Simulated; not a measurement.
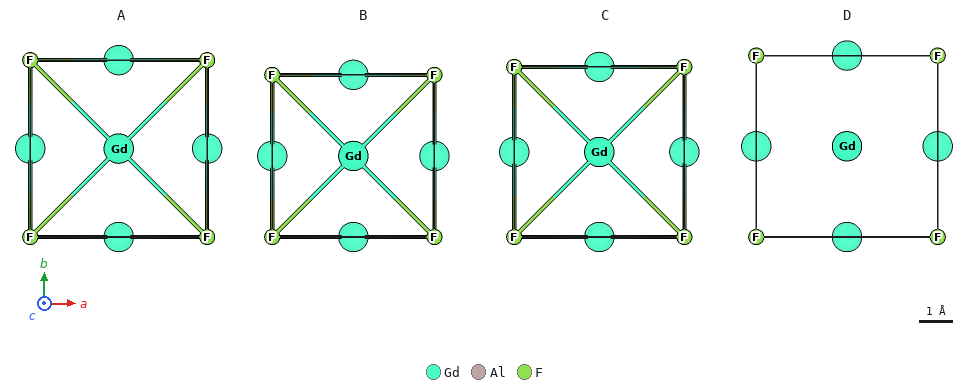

4 geometries from one relaxation of a crystal of Gd3AlF (a generated structure, set up in Pm-3m) (coarse preliminary run), in shuffled order. A ball-and-stick model of the cell of the calculation, seen along the c axis.

Theory: DFT PBE, scalar-relativistic, plane waves, PAW. Set-up: plane-wave cutoff 420 eV; k-point mesh 4 × 4 × 4; occupations gaussian; smearing width 0.1 eV; collinear spin; cell and atoms relaxed; force threshold 0.04 eV/Å; at most 70 steps.

**Order the frames from highest to lowest energy.**

B, C, A, D. They are steps 0, 1, 2, 7, at +372 meV per atom, +121 meV per atom, +43.9 meV per atom relative to the last. After 5 accepted moves (7 points after the start) the energy has fallen by 372 meV per atom. All forces vanish by symmetry, so only the cell relaxes. The pressure goes from 14.99 to 0.00 GPa. The SCF was repeated twice at an unchanged geometry on a basis and grid sized afresh for the cell, which shifted the energy by 33.4 meV per atom at most. The atoms keep their places relative to the cell (all moves are under 0.005 Å). The drawn cell changes as follows: a = b = c 5.052 → 5.653 Å (+11.9 %); the volume changes by +40.1 %. Some distances before and after: Gd–Gd 3.573 → 3.998 Å, F–Gd 3.573 → 3.998 Å, Al–Gd 2.526 → 2.827 Å. The space group stays Pm-3m (No. 221). The run took 97 s on 1 thread of Arm Neoverse V2 (shared host), peak memory 0.52 GiB.
